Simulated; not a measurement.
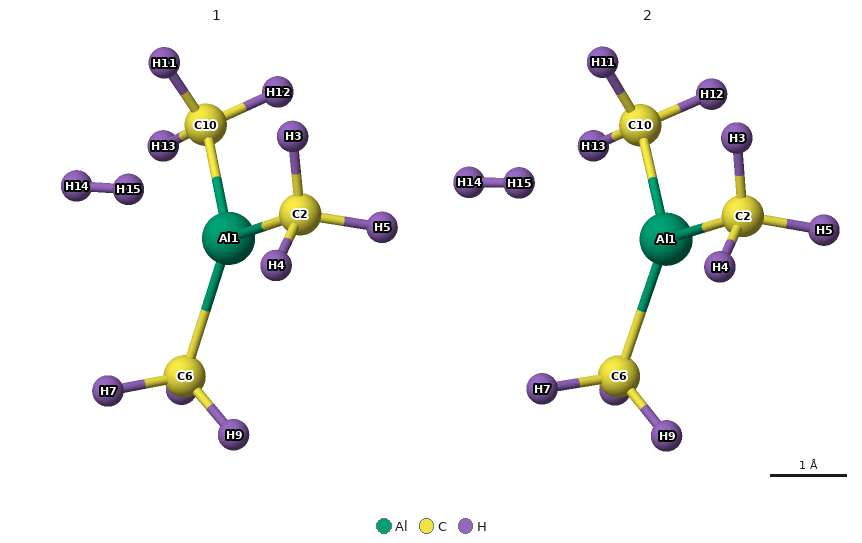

Two geometries of C3H11Al, drawn at one scale. One is the start of a relaxation, the other its converged end. Style: ball-and-stick. Shown from a free direction.

Computed with an electronic-structure code, RKS BLYP-D4/6-31G*. Set-up: no spin polarisation; force threshold 0.03 eV/Å; at most 50 steps.

> Which one is relaxed?

Structure 2 is the relaxed one. The run was meant to prepare an end point of a later path (reaction) calculation, from a guessed geometry; whether the relaxed structure still is that end point isn't judged here. The largest move after the best rigid fit is that of an H atom, 0.60 Å. Largest moves by element: H 0.60 Å, C 0.16 Å, Al 0.09 Å. Some distances before and after: H–H 0.713 → 0.749 Å, Al–C 1.974 → 1.983 Å. Over 5 geometry steps the energy falls by 0.118 eV. Largest force component: 1.2 eV/Å at the start, 0.022 eV/Å at the end.

Limits of the set-up: the start holds two separate molecules, 2.3 Å apart at their closest, whose relative position is a soft coordinate.

Timing: the BLYP-D4/6-31G* relaxation behind this (15 atoms in its input) needed 21 s (wall time) on 2 threads of Arm Neoverse N1, with a peak memory of 0.13 GiB. The host was shared, and the program was a development build.
